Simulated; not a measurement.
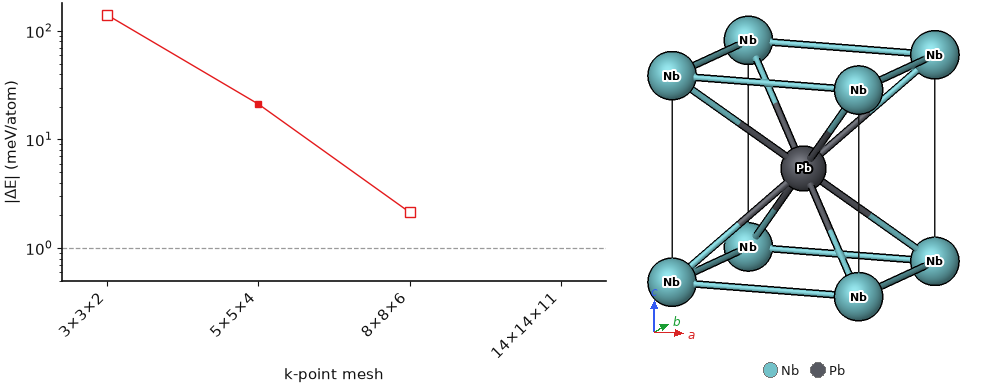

Beside the plot: the structure.

Convergence test: the k-point mesh is varied and all else is held.
The run: NbPb (P4/mmm, 2 atoms in the cell), by DFT, r2SCAN, all-electron LAPW, scalar-relativistic; cutoff 226.77 eV, Fermi–Dirac smearing of 0.05 eV.
ΔE is the free energy less its value at the densest setting, 14×14×11.
Dashed lines or grey bands mark the tolerance: 1 meV/atom.
On logarithmic panels, open markers lie below the reference value and filled ones above.

### What is enough for the free energy to 1 meV/atom?

The free energy at the last setting but one, 8×8×6, is still more than 1 meV/atom from the densest setting's value, so the scan doesn't show it converged. It is off by 140 meV/atom at 3×3×2, 21 meV/atom at 5×5×4 and 2.1 meV/atom at 8×8×6 (on both sides of it).

Run times: 4 timed runs behind this (inputs of 2 atoms) took 9.7 s to 1.9 min of wall time each, on one thread of Arm Neoverse V1. The hosts were shared with other jobs. The program was a development build.
